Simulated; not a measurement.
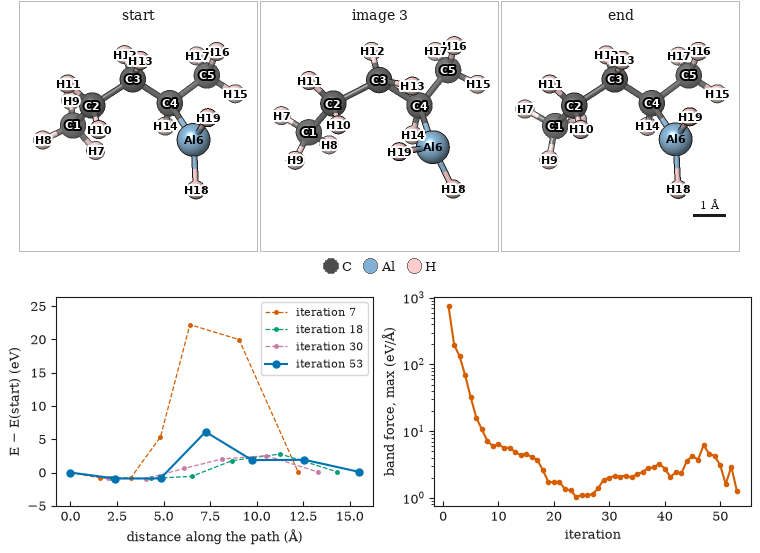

NEB run on C₅H₁₃Al. Images are numbered from 0 (start) to 6 (end). The plot follows the band through its iterations. The picture is a ball-and-stick view, seen from a free direction.

Theory: RKS CAM-B3LYP/STO-3G. Run with 5 movable images; climbing image; force threshold 0.03 eV/Å; iteration limit 53; starting path through a guess of the saddle point; end points as typed, not relaxed.

Judge this run.

The result isn't final. The band hadn't converged when the run stopped after 53 iterations. The largest component of the band force went from 740 to 1.3 eV/Å. The barrier read from it is provisional: over the last two iterations the highest image moved from 3.01 eV to 6.12 eV. The end points weren't relaxed, so energies relative to them aren't barriers between minima. The first iteration put the highest image at 621.66 eV. The highest point, image 3, lies 6.12 eV above the start and 6.00 eV above the end; the end is at +0.11 eV relative to the start. Image 1 lies below both ends, at −0.90 eV, which may mean an intermediate minimum or an end that is no minimum.

Limits of the set-up: STO-3G is a minimal basis, so the numbers are rough.

The run took 23 min on 1 thread of Arm Neoverse V1, with other jobs on the host, peak memory 0.14 GiB.
